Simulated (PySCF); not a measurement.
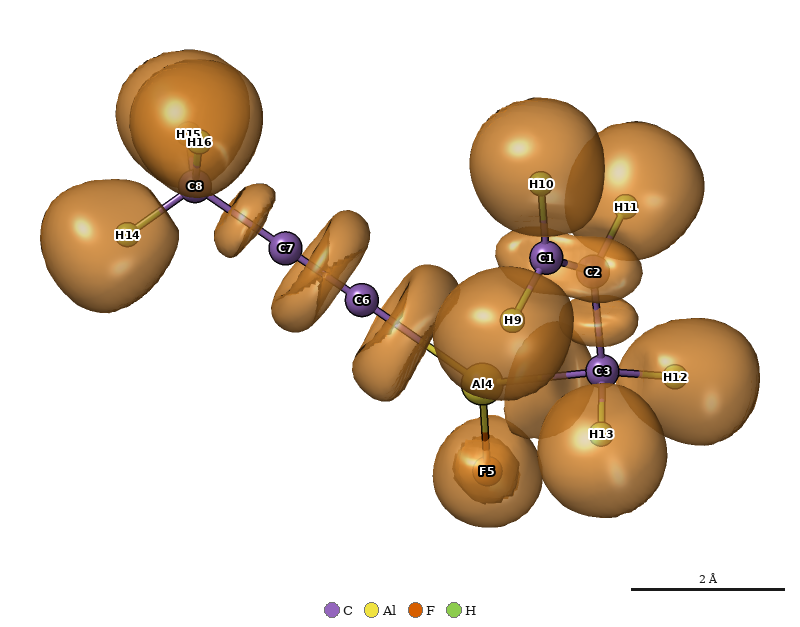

C₆H₈AlF (SMILES C=C[CH2][Al]([F])[C]#CC). Isosurface of the ELF at 0.8 (orange), seen at an oblique angle. Only the valence region is drawn (cores and ρ < 0.01 e/Å³ removed).

Geometry: GFN2-xTB.

All numbers below come from PBE0/def2-SVPD, SCF density, gas phase in PySCF 2.14.0.

```xyz
16

C    -2.0953    1.2100    0.0247
C    -2.1426   -0.0881    0.2823
C    -2.0257   -1.1611   -0.7405
Al   -0.0787   -1.6528   -0.8724
F     0.3179   -3.0775   -1.6151
C     1.3320   -0.5306   -0.1839
C     2.2189    0.1863    0.2303
C     3.2702    1.0442    0.7307
H    -1.9828    1.5819   -0.9811
H    -2.1730    1.9490    0.8032
H    -2.2473   -0.4233    1.3076
H    -2.6439   -2.0278   -0.4766
H    -2.3798   -0.7971   -1.7133
H     4.0115    1.2186   -0.0492
H     3.7597    0.5762    1.5849
H     2.8513    2.0010    1.0427
```

### What do the ELF domains correspond to?

At this value the surface marks out one region between bonded Al–C atoms (shared pairs), four regions between bonded C–C atoms (shared pairs), eight regions around hydrogen nuclei, one lobe of the valence shell of C pointing towards Al (polar bonds) and one region wrapped around F (its valence shell).

Values along some short contacts:
C–C (1.21 Å): the ELF peaks at about 0.85 between the atoms (a multiple bond). Al–F (1.65 Å): the ELF peaks at about 0.85 in the valence shell of F, 0.6 Å from its nucleus, and is about 0.25 at the midpoint.

Run time: the TDDFT PBE0/def2-SVPD run behind this (16 atoms in its input) took 78 s on one thread of Arm Neoverse V1, with a peak memory of 0.92 GiB. The host was shared with other jobs.
